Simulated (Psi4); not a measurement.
# HF/6-31G(d) (spherical functions, sweep point 4) run of C2H2N2 (SMILES [H]/N=C/C#N)

Aim: the vertical ionisation energy of C2H2N2 at HF/6-31G* (spherical functions, sweep point 4), from 2 runs. 

The calculation is run with Psi4 1.11.

## 1. The structure to begin with

C2H2N2 has 6 atoms, charge 0, and is taken as a singlet. SMILES: `[H]/N=C/C#N`. The shape is that of a GFN2-xTB optimisation.

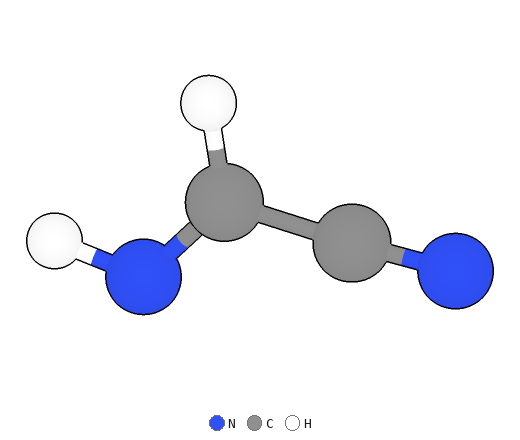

The structure, seen from a chosen angle (nitrogen blue, carbon grey, hydrogen white).

## 2. The energy at HF/6-31G(d) (spherical functions, sweep point 4)

job.dat

```
memory 1.6 GB

molecule {
  N      1.30101975    -3.68082744     2.17732354
  C      0.76460209    -1.85828108     1.14368115
  C      0.21384141     0.44996269    -0.12986198
  N     -1.93007178     0.81938525    -1.07674705
  H      1.82991629     1.75893818    -0.15801890
  H     -2.17930776     2.51082241    -1.95635787
  units au
  symmetry c1
}

set {
  basis 6-31G*
  puream true
  scf_type pk
}

energy_value, wavefunction = energy("scf", return_wfn=True)
```

Run with:

```console
$ psi4 -n 1 job.dat job.out
```

job.out:

```text
[...]
  Running in c1 symmetry.
[...]
  Nuclear repulsion =   90.977759880673560
[...]
  Multiplicity = 1
[...]
  Nalpha       = 14
  Nbeta        = 14
[...]
    Number of basis functions: 60
[...]
   @RHF iter   1:  -185.65135451184321   -9.75131e-01   7.39372e-03 DIIS/ADIIS
[...]
   @RHF iter  10:  -185.75459707444841   -3.74976e-08   8.54454e-07 DIIS
[...]
    Orbital Energies [Eh]
    ---------------------
    Doubly Occupied:
       1A    -15.612659     2A    -15.599981     3A    -11.345704
       4A    -11.289223     5A     -1.274423     6A     -1.231622
       7A     -0.955716     8A     -0.746009     9A     -0.712048
      10A     -0.574426    11A     -0.549854    12A     -0.489167
      13A     -0.471386    14A     -0.448553
[...]
  @RHF Final Energy:  -185.75459707444841
   => Energetics <=
    Nuclear Repulsion Energy =             90.9777598806735597
    One-Electron Energy =                -430.8631385859501961
    Two-Electron Energy =                 154.1307816308282383
    Total Energy =                       -185.7545970744484123
[...]
 Multipole Moments:
 ------------------------------------------------------------------------------------
     Multipole            Electronic (a.u.)      Nuclear  (a.u.)        Total (a.u.)
 ------------------------------------------------------------------------------------
 L = 1.  Multiply by 2.5417464519 to convert [e a0] to [Debye]
 Dipole X            :          0.4855766           -0.2196096            0.2659670
 Dipole Y            :         -1.4466568            3.0868434            1.6401866
 Dipole Z            :          0.8509705           -1.5165124           -0.6655419
 Magnitude           :                                                    1.7899431
[...]
```

It took 1 s on 1 thread of AMD EPYC 9R45 (Zen 5), shared host; peak memory 0.21 GiB.

## 3. The doublet cation

calc.inp

```
memory 1.6 GB

molecule {
  1 2
  N      1.30101975    -3.68082744     2.17732354
  C      0.76460209    -1.85828108     1.14368115
  C      0.21384141     0.44996269    -0.12986198
  N     -1.93007178     0.81938525    -1.07674705
  H      1.82991629     1.75893818    -0.15801890
  H     -2.17930776     2.51082241    -1.95635787
  units au
  symmetry c1
}

set basis 6-31G*
set reference uhf
set puream true
set scf_type pk
set maxiter 150

e_tot, wfn = energy('hf', return_wfn=True)
```

Run with:

```console
$ psi4 calc.inp calc.out -n 1
```

calc.out:

```text
[...]
  Running in c1 symmetry.
[...]
  Nuclear repulsion =   90.977759880673560
[...]
  Multiplicity = 2
[...]
  Nalpha       = 14
  Nbeta        = 13
[...]
    Number of basis functions: 60
[...]
   @UHF iter   1:  -185.21153998525921   -5.35317e-01   7.84803e-03 DIIS/ADIIS
[...]
   @UHF iter  21:  -185.38877429846357   -1.60258e-07   7.07464e-07 DIIS
[...]
   @S^2 Observed:                1.123389327E+00
[...]
    Orbital Energies [Eh]
    ---------------------
    Alpha Occupied:
       1A    -16.026776     2A    -15.826143     3A    -11.644207
       4A    -11.521607     5A     -1.655747     6A     -1.450762
       7A     -1.253376     8A     -1.088513     9A     -1.063898
      10A     -0.916353    11A     -0.898658    12A     -0.770504
      13A     -0.706747    14A     -0.705221
    Alpha Virtual:
      15A     -0.186194    16A     -0.065978    17A      0.010143
      18A      0.034689    19A      0.087111    20A      0.137421
      21A      0.225417    22A      0.286212    23A      0.469412
      24A      0.472955    25A      0.505508    26A      0.579260
[...]
  @UHF Final Energy:  -185.38877429846357
   => Energetics <=
    Nuclear Repulsion Energy =             90.9777598806735597
    One-Electron Energy =                -422.8810533535150853
    Two-Electron Energy =                 146.5145191743779662
    Total Energy =                       -185.3887742984635736
  UHF NO Occupations:
  HONO-2 :   12  A 1.9707308
  HONO-1 :   13  A 1.8633588
[...]
 Multipole Moments:
 ------------------------------------------------------------------------------------
     Multipole            Electronic (a.u.)      Nuclear  (a.u.)        Total (a.u.)
 ------------------------------------------------------------------------------------
 L = 1.  Multiply by 2.5417464519 to convert [e a0] to [Debye]
 Dipole X            :         -0.4679088           -0.2196096           -0.6875184
 Dipole Y            :         -0.4997842            3.0868434            2.5870593
 Dipole Z            :          0.0662980           -1.5165124           -1.4502144
 Magnitude           :                                                    3.0444505
[...]
```

It took 1.1 s on 1 thread of AMD EPYC 9R45 (Zen 5), shared host; peak memory 0.21 GiB.

## 4. What came out

At HF/6-31G* (spherical functions, sweep point 4):

```
                                          quantity          value
                      singlet C2H2N2: total energy  -185.75460 Eh
                     singlet C2H2N2: dipole moment         4.55 D
                       singlet C2H2N2: HOMO energy      -12.21 eV
                       singlet C2H2N2: LUMO energy        2.22 eV
                     singlet C2H2N2: HOMO–LUMO gap       14.43 eV
                      doublet cation: total energy  -185.38877 Eh
doublet cation: HOMO energy (highest over α and β)      -19.19 eV
 doublet cation: LUMO energy (lowest over α and β)       -7.55 eV
                              doublet cation: ⟨S²⟩          1.123
vertical ionisation energy (to the doublet cation)       9.955 eV
```

In words: Removing an electron at fixed nuclei costs 9.95 eV (230 kcal/mol). −ε(HOMO) before ionisation, 12.21 eV, is 2.25 eV above this ionisation energy. ⟨S²⟩ (doublet cation) is 1.12 where a pure doublet has 0.75: the reference is spin-contaminated.
